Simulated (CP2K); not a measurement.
# PM3 run of AlNH3O (SMILES [NH2][Al][OH])

What is the vertical ionisation energy of AlNH3O at PM3? 

The calculation is run with CP2K 2026.2.

4 further runs of the same task are left out: 3 that didn't finish, 1 set aside as unsound or not needed. Runs told in other sessions of the task aren't counted.

## Step 1: Starting point

The species is AlNH3O (6 atoms), meant as a doublet with charge 0. As SMILES, `[NH2][Al][OH]`. The shape is that of a PBE0-D4/def2-TZVP optimisation. This is one conformer, not always the lowest.

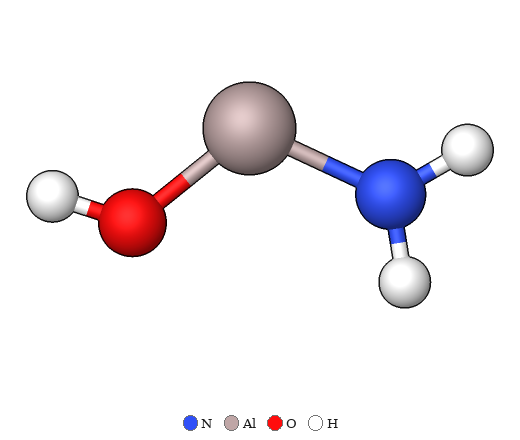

Viewed from a chosen angle; nitrogen blue, aluminium light grey, oxygen red, hydrogen white.

## Step 2: The energy at PM3

File molecule.xyz:

```xyz
6

N     -0.923900     0.240200    -0.760800
Al     0.595200     0.601300     0.070700
O      1.194100    -0.618500     1.101200
H     -1.434300    -0.623600    -0.657200
H     -1.394700     0.861600    -1.396800
H      2.005700    -0.525100     1.596800
```

File mol.inp:

```
&GLOBAL
 PROJECT mol
 RUN_TYPE ENERGY
 PRINT_LEVEL MEDIUM
&END GLOBAL

&FORCE_EVAL
 METHOD QUICKSTEP
 &DFT
  MULTIPLICITY 2
  UNRESTRICTED_KOHN_SHAM T
  &QS
   METHOD PM3
   EPS_DEFAULT 1.0E-10
   &SE
    &COULOMB
     CUTOFF [angstrom] 50
     RC_RANGE [angstrom] 0
    &END COULOMB
    &EXCHANGE
     CUTOFF [angstrom] 50
     RC_RANGE [angstrom] 0
    &END EXCHANGE
   &END SE
  &END QS
  &POISSON
   PERIODIC NONE
   POISSON_SOLVER ANALYTIC
  &END POISSON
  &SCF
   SCF_GUESS ATOMIC
   EPS_SCF 1.0E-06
   MAX_SCF 30
   &OT
    MINIMIZER CG
    PRECONDITIONER FULL_ALL
   &END OT
   &OUTER_SCF
    EPS_SCF 1.0E-06
    MAX_SCF 8
   &END OUTER_SCF
  &END SCF
  &PRINT
   &MOMENTS
    PERIODIC F
    REFERENCE COM
    MAX_MOMENT 1
   &END MOMENTS
   &MO_CUBES
    NLUMO 1
    NHOMO -1
    WRITE_CUBE F
   &END MO_CUBES
   &HIRSHFELD OFF
   &END HIRSHFELD
  &END PRINT
 &END DFT
 &SUBSYS
  &CELL
   ABC 19.4 17.5 19
   PERIODIC NONE
  &END CELL
  &TOPOLOGY
   COORD_FILE_NAME molecule.xyz
   COORD_FILE_FORMAT XYZ
   &CENTER_COORDINATES
   &END CENTER_COORDINATES
  &END TOPOLOGY
 &END SUBSYS
&END FORCE_EVAL
```

Command:

```sh
OMP_NUM_THREADS=1 cp2k.psmp -i mol.inp > mol.out 2>&1
```

The program printed:

```text
CP2K| version string:                                       CP2K version 2026.2
[...]
 GLOBAL| Method name                                                        CP2K
[...]
 GLOBAL| Run type                                                         ENERGY
[...]
                             - Atoms:                                          6
[...]
                             - Spherical basis functions:                     15
[...]
 Number of electrons:                                                          9
[...]
     1 OT CG       0.15E+00    0.0     0.20996657       -17.7577421604 -1.78E+01
[...]
    16 OT CG       0.12E+01    0.0     0.00000057       -20.3861131699 -1.55E-10
  *** SCF run converged in    16 steps ***
  Core-core repulsion energy [eV]:                            637.44573171217496
  Core Hamiltonian energy [eV]:                              -900.50353927833692
  Two-electron integral energy [eV]:                         -583.35308648632815
  Electronic energy [eV]:                                   -1192.18008252150094
  Total energy [eV]:                                         -554.73435080932586
  Atomic reference energy [eV]:                               550.74865538368022
  Heat of formation [kcal/mol]:                               -91.91232728867959
[...]
 SE_DIPOLE| Moment [Debye]          0.60231085      -1.15950110       1.00172127
 SE_DIPOLE| Derivative [a.u.]       0.00000000       0.00000000       0.00000000
 *** WARNING in qs_scf_post_se.F:140 :: Printing of MO cube files not ***
 *** implemented for Semi-Empirical method.                           ***
 ENERGY| Total FORCE_EVAL ( QS ) energy [hartree]            -20.386113169899239
[...]
```

Run time: 1.9 s. Hardware: 1 thread of Intel Xeon Platinum 8488C (Sapphire Rapids), shared host; peak memory 0.19 GiB.

## Step 3: The singlet cation

molecule.xyz is that of step 2.

File run.inp:

```
&GLOBAL
    PROJECT_NAME run
    RUN_TYPE ENERGY
    PRINT_LEVEL MEDIUM
&END GLOBAL

&FORCE_EVAL
    METHOD Quickstep
    &DFT
        CHARGE 1
        ! Quickstep
        &QS
            METHOD PM3
            EPS_DEFAULT 1.0E-10
            &SE
                &COULOMB
                    CUTOFF [angstrom] 50
                    RC_RANGE [angstrom] 0
                &END COULOMB
                &EXCHANGE
                    CUTOFF [angstrom] 50
                    RC_RANGE [angstrom] 0
                &END EXCHANGE
            &END SE
        &END QS
        &POISSON
            PERIODIC NONE
            POISSON_SOLVER ANALYTIC
        &END POISSON
        &SCF
            SCF_GUESS ATOMIC
            EPS_SCF 1.0E-06
            MAX_SCF 30
            &OT
                MINIMIZER CG
                PRECONDITIONER FULL_ALL
            &END OT
            &OUTER_SCF
                EPS_SCF 1.0E-06
                MAX_SCF 8
            &END OUTER_SCF
        &END SCF
        ! extra output
        &PRINT
            &MOMENTS
                PERIODIC F
                REFERENCE COM
                MAX_MOMENT 1
            &END MOMENTS
            &MO_CUBES
                NLUMO 1
                NHOMO -1
                WRITE_CUBE F
            &END MO_CUBES
            &HIRSHFELD OFF
            &END HIRSHFELD
        &END PRINT
    &END DFT
    ! atoms, cell and kinds
    &SUBSYS
        &CELL
            ABC 19.4 17.5 19
            PERIODIC NONE
        &END CELL
        &TOPOLOGY
            COORD_FILE_NAME molecule.xyz
            COORD_FILE_FORMAT XYZ
            &CENTER_COORDINATES
            &END CENTER_COORDINATES
        &END TOPOLOGY
    &END SUBSYS
&END FORCE_EVAL
```

Command:

```sh
OMP_NUM_THREADS=1 cp2k.psmp -i run.inp -o run.out
```

The program printed:

```text
CP2K| version string:                                       CP2K version 2026.2
[...]
 GLOBAL| Method name                                                        CP2K
[...]
 GLOBAL| Run type                                                         ENERGY
[...]
                             - Atoms:                                          6
[...]
                             - Spherical basis functions:                     15
[...]
 Number of electrons:                                                         16
[...]
     1 OT CG       0.15E+00    0.0     0.45971466       -17.4047278708 -1.74E+01
[...]
     2 OT CG       0.34E+00    0.0     0.00000060       -20.0689917717 -9.99E-11
  *** SCF run converged in     2 steps ***
  Core-core repulsion energy [eV]:                            637.44573171217496
  Core Hamiltonian energy [eV]:                              -869.13575627711896
  Two-electron integral energy [eV]:                         -628.83002829957263
  Electronic energy [eV]:                                   -1183.55077042690550
  Total energy [eV]:                                         -546.10503871473031
  Atomic reference energy [eV]:                               550.74865538368022
  Heat of formation [kcal/mol]:                               107.08435279159532
[...]
 SE_DIPOLE| Moment [Debye]         -0.53042464      -3.50532809       1.45288481
 SE_DIPOLE| Derivative [a.u.]       0.00000000       0.00000000       0.00000000
 *** WARNING in qs_scf_post_se.F:140 :: Printing of MO cube files not ***
 *** implemented for Semi-Empirical method.                           ***
 ENERGY| Total FORCE_EVAL ( QS ) energy [hartree]            -20.068991771734243
[...]
```

It took 1.5 s on 1 thread of Intel Xeon Platinum 8488C (Sapphire Rapids), shared host; peak memory 0.18 GiB.

## Step 4: Summary of results

At PM3:

| quantity | value |
| --- | --- |
| doublet AlNH3O: total energy | -20.38611 Eh |
| doublet AlNH3O: dipole moment | 1.65 D |
| doublet AlNH3O: heat of formation | -91.9 kcal/mol |
| singlet cation: total energy | -20.06899 Eh |
| singlet cation: heat of formation | 107.1 kcal/mol |
| vertical ionisation energy (to the singlet cation) | 8.629 eV |

In words: Removing an electron at fixed nuclei costs 8.63 eV (199 kcal/mol). Only the singlet of the ionised species was computed; a triplet could lie lower.
